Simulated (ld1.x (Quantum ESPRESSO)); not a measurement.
**Run report: Th, pseudopotential generation**

- system: thorium (Th, Z = 90), core [Xe] 4f14 5d10, reference valence 5f0 6s2 6p6 6d2 7s2 7p0, valence charge 12.
- method: ultrasoft potential, LDA (PZ), scalar-relativistic, made with ld1.x (Quantum ESPRESSO) 7.5

**Summary**

- outcome: generated, but the overlap operator is not positive, so unusable; the Bessel test doesn't meet the 6d level; the pseudo-atom misses its reference levels by up to 1.70 eV (6s); ld1.x warns of wrong node counts
- reference test: the pseudo-atom misses its own reference levels by up to 1.70 eV
- configuration tests: test run stopped at test 1 of 9 (negative rho)
- lowest eigenvalue of the overlap operator S in a Bessel basis (separate test): -0.62 (p channel); it is negative, so in a basis up to 400 Ry S is not positive definite
- clearest signs, in the scattering phases, of states that the all-electron atom lacks: d near 1.3 Ry
- range over which the phases arctan(r u′/u) at the test radius agree within 0.05 rad (a looser test near the poles than one of phase shifts): p: not judged, since its reference level lies on a steep step; d: not judged, since its reference level lies on a steep step; f: not judged, since its reference level lies on a steep step; s: not judged
- hardware: 1 CPU thread, shared host
- wall time: 1.4 s

**Notes**

The Bessel test looks below the valence levels only. The scattering phases show a d state near 1.3 Ry, 1.6 Ry above the channel's reference energy, that the all-electron atom lacks, which is too close to the valence region for the potential to be used. In the reference test the empty 5f level comes out at −0.381 Ry against −0.293 Ry all-electron. In the spherical-Bessel test 6d stands at −0.492 Ry at the top cutoff of 400 Ry against −0.236 Ry all-electron and −0.302 Ry from the radial solver of ld1.x. No cutoff can be given, and the search for ghost states has no verdict. The s and p channels couldn't be tested for ghost states or cutoffs, since the overlap operator isn't positive definite there. ld1.x warns that it found 1 node in place of 0 for 6s and 1 node in place of 0 for 6d. It picks states by counting nodes, so it can end on another state than the one meant. In the reference test 6s misses its all-electron level by 0.125 Ry.

**Input**
```
 &input
   title='Th', zed=90., rel=1, dft='PZ', iswitch=3,
   config='[Rn] 5f0 6d2 7s2 7p0',
   nld=4, rlderiv=3.85, eminld=-5.0, emaxld=5.0, deld=0.02
 /
 &inputp
   pseudotype=3, tm=.true., lloc=-1, rcloc=1.25,
   nlcc=.false.,
   file_pseudopw='Th.UPF', file_wfcaegen='ae.wfc', file_wfcncgen='nc.wfc', file_beta='beta', file_chi='chi', file_wfcusgen='us.wfc'
 /
8
6S  1  0   2.00   0.00  2.05  2.80  0.0
7S  2  0   2.00   0.00  2.05  2.80  0.0
6P  2  1   6.00   0.00  2.40  2.95  0.0
7P  3  1   0.00   0.00  2.40  2.95  0.0
6D  3  2   2.00   0.00  2.65  3.55  0.0
6D  3  2   0.00   2.45  2.65  3.55  0.0
5F  4  3   0.00   0.00  1.05  1.25  0.0
5F  4  3   0.00   0.60  1.05  1.25  0.0
 &test
   configts(1)='5f0 6s2 6p6 6d2 7s2 7p0'
 /
```

**Input of the test run**
```
 &input
   title='Th', zed=90., rel=1, dft='PZ', iswitch=2,
   config='[Rn] 5f0 6d2 7s2 7p0'
 /
 &test
   file_pseudo='Th.UPF', nconf=10,
   configts(1)='5f0 6s2 6p6 6d2 7s2 7p0',
   configts(2)='5f0 6s2 6p6 6d2 7s1 7p0',
   configts(3)='5f0 6s2 6p6 6d2 7s0 7p0',
   configts(4)='5f0 6s2 6p6 6d1 7s0 7p0',
   configts(5)='5f0 6s2 6p6 6d0 7s0 7p0',
   configts(6)='5f0 6s2 6p6 6d2 7s0 7p1',
   configts(7)='5f0 6s2 6p5 6d2 7s2 7p0',
   configts(8)='5f1 6s2 6p6 6d2 7s0 7p0',
   configts(9)='5f0 6s2 6p6 6d2 7s2 7p0', lsdts(9)=1,
   configts(10)='5f0 6s2 6p6 6d2 7s1 7p0', lsdts(10)=1
 /
```

Launched with:
```bash
ld1.x < Th.in > Th.out
```

**Log**
```
     Program LD1 v.7.5
     --------------------------- All-electron run ----------------------------

     Th
     scalar relativistic calculation

     atomic number is 90.00
     dft =PZ   lsd =0 sic =0 latt =0  beta=0.20 tr2=1.0E-14
     Exchange-correlation= PZ
                           (   1   1   0   0   0   0   0)
     mesh =1289 r(mesh) =  99.50325 a.u. xmin = -7.00 dx = 0.01250
     1 Ry =  13.60569312 eV, c = 137.03599908

     n l     nl                  e(Ry)          e(Ha)          e(eV)
     1 0     1S 1( 2.00)     -8083.4838     -4041.7419   -109981.4004
     2 0     2S 1( 2.00)     -1499.0404      -749.5202    -20395.4837
     2 1     2P 1( 6.00)     -1254.3374      -627.1687    -17066.1291
     3 0     3S 1( 2.00)      -375.6835      -187.8417     -5111.4342
     3 1     3P 1( 6.00)      -307.4057      -153.7029     -4182.4677
     4 0     4S 1( 2.00)       -94.3935       -47.1968     -1284.2896
     4 1     4P 1( 6.00)       -72.0769       -36.0384      -980.6559
     3 2     3D 1(10.00)      -246.2382      -123.1191     -3350.2412
     5 0     5S 1( 2.00)       -20.8263       -10.4131      -283.3560
     5 1     5P 1( 6.00)       -14.0045        -7.0023      -190.5413
     4 2     4D 1(10.00)       -48.9803       -24.4902      -666.4114
     6 0     6S 1( 2.00)        -3.3929        -1.6965       -46.1630
     5 2     5D 1(10.00)        -6.6857        -3.3429       -90.9639
     4 3     4F 1(14.00)       -24.2343       -12.1171      -329.7244
     6 1     6P 1( 6.00)        -1.7254        -0.8627       -23.4759
     5 3     5F 1( 0.00)        -0.2931        -0.1465        -3.9874
     6 2     6D 1( 2.00)        -0.2360        -0.1180        -3.2114
     7 0     7S 1( 2.00)        -0.3361        -0.1681        -4.5732
     7 1     7P 1( 0.00)        -0.0983        -0.0491        -1.3369

     final scf error:  5.3E-15 reached in  32 iterations

     Etot =  -52868.530616 Ry,  -26434.265308 Ha, -719313.003428 eV

     Ekin =   61681.628240 Ry,   30840.814120 Ha,  839221.305160 eV
     Encl = -133416.667677 Ry,  -66708.333839 Ha,-1815226.237906 eV
     Eh   =   19746.917358 Ry,    9873.458679 Ha,  268670.497694 eV
     Exc  =    -880.408537 Ry,    -440.204268 Ha,  -11978.568376 eV

     normalization and overlap integrals

     s(1S/1S) =  1.000000  <r> =   0.0141  <r2> =    0.0003  r(max) =   0.0084
     s(2S/2S) =  1.000000  <r> =   0.0592  <r2> =    0.0042  r(max) =   0.0498
     s(2P/2P) =  1.000000  <r> =   0.0549  <r2> =    0.0037  r(max) =   0.0423
     s(3S/3S) =  1.000000  <r> =   0.1528  <r2> =    0.0267  r(max) =   0.1405
     s(3P/3P) =  1.000000  <r> =   0.1566  <r2> =    0.0285  r(max) =   0.1441
     s(4S/4S) =  1.000000  <r> =   0.3318  <r2> =    0.1242  r(max) =   0.3167
     s(4P/4P) =  1.000000  <r> =   0.3567  <r2> =    0.1445  r(max) =   0.3371
     s(3D/3D) =  1.000000  <r> =   0.1422  <r2> =    0.0236  r(max) =   0.1165
     s(5S/5S) =  1.000000  <r> =   0.6968  <r2> =    0.5425  r(max) =   0.6621
     s(5P/5P) =  1.000000  <r> =   0.7848  <r2> =    0.6911  r(max) =   0.7318
     s(4D/4D) =  1.000000  <r> =   0.3709  <r2> =    0.1583  r(max) =   0.3371
     s(6S/6S) =  1.000000  <r> =   1.5311  <r2> =    2.6170  r(max) =   1.4017
     s(5D/5D) =  1.000000  <r> =   0.9291  <r2> =    0.9804  r(max) =   0.8396
     s(4F/4F) =  1.000000  <r> =   0.3703  <r2> =    0.1610  r(max) =   0.2975
     s(6P/6P) =  1.000000  <r> =   1.8761  <r2> =    3.9585  r(max) =   1.6698
     s(5F/5F) =  1.000000  <r> =   1.5980  <r2> =    3.2040  r(max) =   1.1476
     s(6D/6D) =  1.000000  <r> =   3.1448  <r2> =   11.6752  r(max) =   2.4295
     s(7S/7S) =  1.000000  <r> =   4.0393  <r2> =   18.3962  r(max) =   3.4910
     s(7P/7P) =  1.000000  <r> =   5.8437  <r2> =   38.9934  r(max) =   4.8924

     ------------------------ End of All-electron run ------------------------

     --------------------- Generating US pseudopotential ---------------------

      Generating local potential from pseudized AE potential:
      Matching radius rcloc =   1.2500

      Local pseudo, rcloc= 1.253 Estimated cut-off energy=    15.78 Ry

      Wfc   6S  rcut= 2.065  Using Troullier-Martins method
      Wfc-us  6S rcutus= 2.788  Estimated cut-off energy=     7.46 Ry

      Wfc   7S  rcut= 2.065  Using Troullier-Martins method
      Wfc-us  7S rcutus= 2.788  Estimated cut-off energy=    15.13 Ry

      Wfc   6P  rcut= 2.399  Using Troullier-Martins method
      Wfc-us  6P rcutus= 2.931  Estimated cut-off energy=    10.04 Ry

      Wfc   7P  rcut= 2.399  Using Troullier-Martins method
      Wfc-us  7P rcutus= 2.931  Estimated cut-off energy=    18.48 Ry

      Wfc   6D  rcut= 2.652  Using Troullier-Martins method
      Wfc-us  6D rcutus= 3.579  Estimated cut-off energy=     9.04 Ry

      Wfc   6D  rcut= 2.652  Using Troullier-Martins method
      Wfc-us  6D rcutus= 3.579  Estimated cut-off energy=     9.33 Ry

      Wfc   5F  rcut= 1.051  Using Troullier-Martins method
      Wfc-us  5F rcutus= 1.253  Estimated cut-off energy=    97.68 Ry

      Wfc   5F  rcut= 1.051  Using Troullier-Martins method
      Wfc-us  5F rcutus= 1.253  Estimated cut-off energy=    99.74 Ry

     ------------------- End of pseudopotential generation -------------------

     --------------------------- All-electron run ----------------------------

     Th
     scalar relativistic calculation

     atomic number is 90.00
     dft =PZ   lsd =0 sic =0 latt =0  beta=0.20 tr2=1.0E-14
     Exchange-correlation= PZ
                           (   1   1   0   0   0   0   0)
     mesh =1289 r(mesh) =  99.50325 a.u. xmin = -7.00 dx = 0.01250
     1 Ry =  13.60569312 eV, c = 137.03599908

     n l     nl                  e(Ry)          e(Ha)          e(eV)
     1 0     1S 1( 2.00)     -8083.4838     -4041.7419   -109981.4004
     2 0     2S 1( 2.00)     -1499.0404      -749.5202    -20395.4837
     2 1     2P 1( 6.00)     -1254.3374      -627.1687    -17066.1291
     3 0     3S 1( 2.00)      -375.6835      -187.8417     -5111.4342
     3 1     3P 1( 6.00)      -307.4057      -153.7029     -4182.4677
     4 0     4S 1( 2.00)       -94.3935       -47.1968     -1284.2896
     4 1     4P 1( 6.00)       -72.0769       -36.0384      -980.6559
     3 2     3D 1(10.00)      -246.2382      -123.1191     -3350.2412
     5 0     5S 1( 2.00)       -20.8263       -10.4131      -283.3560
     5 1     5P 1( 6.00)       -14.0045        -7.0023      -190.5413
     4 2     4D 1(10.00)       -48.9803       -24.4902      -666.4114
     6 0     6S 1( 2.00)        -3.3929        -1.6965       -46.1630
     5 2     5D 1(10.00)        -6.6857        -3.3429       -90.9639
     4 3     4F 1(14.00)       -24.2343       -12.1171      -329.7244
     6 1     6P 1( 6.00)        -1.7254        -0.8627       -23.4759
     5 3     5F 1( 0.00)        -0.2931        -0.1465        -3.9874
     6 2     6D 1( 2.00)        -0.2360        -0.1180        -3.2114
     7 0     7S 1( 2.00)        -0.3361        -0.1681        -4.5732
     7 1     7P 1( 0.00)        -0.0983        -0.0491        -1.3369

     final scf error:  5.3E-15 reached in  32 iterations

     Etot =  -52868.530616 Ry,  -26434.265308 Ha, -719313.003428 eV

     Ekin =   61681.628240 Ry,   30840.814120 Ha,  839221.305160 eV
     Encl = -133416.667677 Ry,  -66708.333839 Ha,-1815226.237906 eV
     Eh   =   19746.917358 Ry,    9873.458679 Ha,  268670.497694 eV
     Exc  =    -880.408537 Ry,    -440.204268 Ha,  -11978.568376 eV

     normalization and overlap integrals

     s(1S/1S) =  1.000000  <r> =   0.0141  <r2> =    0.0003  r(max) =   0.0084
     s(2S/2S) =  1.000000  <r> =   0.0592  <r2> =    0.0042  r(max) =   0.0498
     s(2P/2P) =  1.000000  <r> =   0.0549  <r2> =    0.0037  r(max) =   0.0423
     s(3S/3S) =  1.000000  <r> =   0.1528  <r2> =    0.0267  r(max) =   0.1405
     s(3P/3P) =  1.000000  <r> =   0.1566  <r2> =    0.0285  r(max) =   0.1441
     s(4S/4S) =  1.000000  <r> =   0.3318  <r2> =    0.1242  r(max) =   0.3167
     s(4P/4P) =  1.000000  <r> =   0.3567  <r2> =    0.1445  r(max) =   0.3371
     s(3D/3D) =  1.000000  <r> =   0.1422  <r2> =    0.0236  r(max) =   0.1165
     s(5S/5S) =  1.000000  <r> =   0.6968  <r2> =    0.5425  r(max) =   0.6621
     s(5P/5P) =  1.000000  <r> =   0.7848  <r2> =    0.6911  r(max) =   0.7318
     s(4D/4D) =  1.000000  <r> =   0.3709  <r2> =    0.1583  r(max) =   0.3371
     s(6S/6S) =  1.000000  <r> =   1.5311  <r2> =    2.6170  r(max) =   1.4017
     s(5D/5D) =  1.000000  <r> =   0.9291  <r2> =    0.9804  r(max) =   0.8396
     s(4F/4F) =  1.000000  <r> =   0.3703  <r2> =    0.1610  r(max) =   0.2975
     s(6P/6P) =  1.000000  <r> =   1.8761  <r2> =    3.9585  r(max) =   1.6698
     s(5F/5F) =  1.000000  <r> =   1.5980  <r2> =    3.2040  r(max) =   1.1476
     s(6D/6D) =  1.000000  <r> =   3.1448  <r2> =   11.6752  r(max) =   2.4295
     s(7S/7S) =  1.000000  <r> =   4.0393  <r2> =   18.3962  r(max) =   3.4910
     s(7P/7P) =  1.000000  <r> =   5.8437  <r2> =   38.9934  r(max) =   4.8924

     ------------------------ End of All-electron run ------------------------

     Computing logarithmic derivative in   3.83420

       Warning: n=1, l=0 expected 0 nodes, found 1
       Setting wfc to zero for this iteration
       (This warning will only be printed once per wavefunction)

       Warning: n=3, l=2 expected 0 nodes, found 1
       Setting wfc to zero for this iteration
       (This warning will only be printed once per wavefunction)

     Computing logarithmic derivative in   3.83420
     Computing the partial wave expansion
     R is outside the sphere for l=    0 j= 0.00
     R is outside the sphere for l=    0 j= 0.00
     R is outside the sphere for l=    1 j= 0.00
     R is outside the sphere for l=    1 j= 0.00
     R is outside the sphere for l=    2 j= 0.00
     R is outside the sphere for l=    2 j= 0.00
     R is outside the sphere for l=    3 j= 0.00
     R is outside the sphere for l=    3 j= 0.00

     ---------------------- Testing the pseudopotential ----------------------

     Th
     scalar relativistic calculation

     atomic number is 90.00   valence charge is 12.00
     dft =PZ   lsd =0 sic =0 latt =0  beta=0.20 tr2=1.0E-14
     mesh =1289 r(mesh) =  99.50325 xmin = -7.00 dx = 0.01250

     n l     nl             e AE (Ry)        e PS (Ry)    De AE-PS (Ry)
     4 3     5F   1( 0.00)       -0.29307       -0.38099        0.08792  !
     1 0     6S   1( 2.00)       -3.39292       -3.51821        0.12529  !
     2 1     6P   1( 6.00)       -1.72545       -1.83023        0.10479  !
     3 2     6D   1( 2.00)       -0.23603       -0.30211        0.06608  !
     2 0     7S   1( 2.00)       -0.33612       -0.28411       -0.05201  !
     3 1     7P   1( 0.00)       -0.09826       -0.09903        0.00077

     eps = 2.9E-15  iter = 15

     Etot =  -52868.530616 Ry,  -26434.265308 Ha, -719313.003428 eV
     Etotps =   -71.662392 Ry,     -35.831196 Ha,    -975.016521 eV

     Ekin =      16.587336 Ry,       8.293668 Ha,     225.682199 eV
     Encl =    -155.015102 Ry,     -77.507551 Ha,   -2109.087907 eV
     Ehrt =      55.064391 Ry,      27.532196 Ha,     749.189212 eV
     Ecxc =      -8.463246 Ry,      -4.231623 Ha,    -115.148334 eV
     Epseu=      20.164229 Ry,      10.082114 Ha,     274.348309 eV

     ---------------------- End of pseudopotential test ----------------------
```

**Output of the test run (extracts)**
```
     ---------------------- Testing the pseudopotential ----------------------

     Th
     scalar relativistic calculation

     atomic number is 90.00   valence charge is 12.00
     dft =PZ   lsd =0 sic =0 latt =0  beta=0.20 tr2=1.0E-14
     mesh =1289 r(mesh) =  99.50325 xmin = -7.00 dx = 0.01250

     n l     nl             e AE (Ry)        e PS (Ry)    De AE-PS (Ry)
     4 3     5F   1( 0.00)       -0.29307       -0.38099        0.08792  !
     1 0     6S   1( 2.00)       -3.39292       -3.51821        0.12529  !
     2 1     6P   1( 6.00)       -1.72545       -1.83023        0.10479  !
     3 2     6D   1( 2.00)       -0.23603       -0.30211        0.06608  !
     2 0     7S   1( 2.00)       -0.33612       -0.28411       -0.05201  !
     3 1     7P   1( 0.00)       -0.09826       -0.09903        0.00077

     eps = 2.9E-15  iter = 15

     Etot =  -52868.530616 Ry,  -26434.265308 Ha, -719313.003428 eV
     Etotps =   -71.662392 Ry,     -35.831196 Ha,    -975.016521 eV

     Ekin =      16.587336 Ry,       8.293668 Ha,     225.682199 eV
     Encl =    -155.015102 Ry,     -77.507551 Ha,   -2109.087907 eV
     Ehrt =      55.064391 Ry,      27.532196 Ha,     749.189212 eV
     Ecxc =      -8.463246 Ry,      -4.231623 Ha,    -115.148334 eV
     Epseu=      20.164229 Ry,      10.082114 Ha,     274.348309 eV

     ---------------------- End of pseudopotential test ----------------------
```

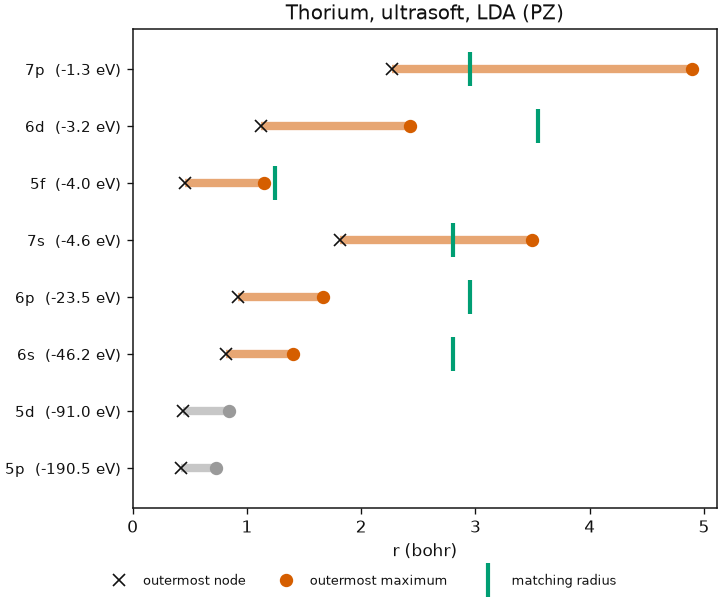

Figure 1. Outer shells of the all-electron reference atom: each bar runs from the outermost node (or the nucleus) to the outermost maximum of u(r); the tick is the radius chosen for the pseudo-wave. Shells without a tick have no pseudo-wave of their own. Levels, nodes and maxima are from ld1.x, scalar-relativistic.

- Radii against the shells: 6s: 2.80 bohr, outside the maximum; 6p: 2.95 bohr, outside the maximum; 7s: 2.80 bohr, between node and maximum; 5f: 1.25 bohr, outside the maximum; 6d: 3.55 bohr, outside the maximum; 7p: 2.95 bohr, between node and maximum. In the spherical-Bessel test 6d stands at −0.492 Ry at the top cutoff of 400 Ry against −0.236 Ry all-electron and −0.302 Ry from the radial solver of ld1.x. No cutoff can be given, and the search for ghost states has no verdict. The s and p channels couldn't be tested for ghost states or cutoffs, since the overlap operator isn't positive definite there.

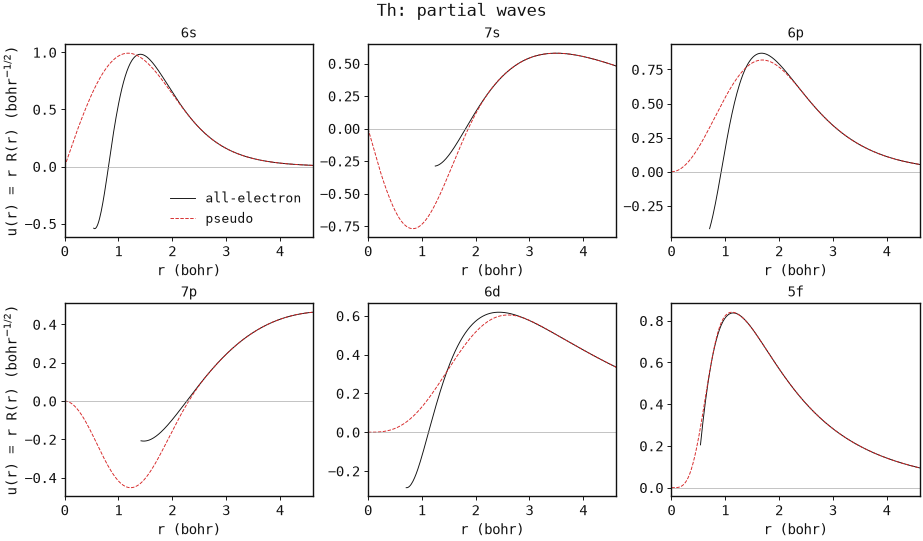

Figure 2. Partial waves u(r) = r R(r), all-electron (solid) and pseudo (dashed). The innermost oscillations of some all-electron curves aren't drawn. Reference configuration 5f0 6s2 6p6 6d2 7s2 7p0.

- Matching radii: 6s at 2.80 bohr; 7s at 2.80 bohr; 6p at 2.95 bohr; 7p at 2.95 bohr; 6d at 3.55 bohr; 5f at 1.25 bohr. The curves merge smoothly, so the plot gives these only roughly.
- Nodes of the pseudo-waves: 6s has no node; 7s has a node at about 1.9 bohr; 6p has no node; 7p has a node at about 2.3 bohr; 6d has no node; 5f has no node. A node in 7s and 7p is allowed, since a lower shell of the same l is also in the valence. The potential isn't sound: the pseudo-atom misses its own reference levels by up to 1.70 eV; its overlap operator has a negative eigenvalue, -0.62.
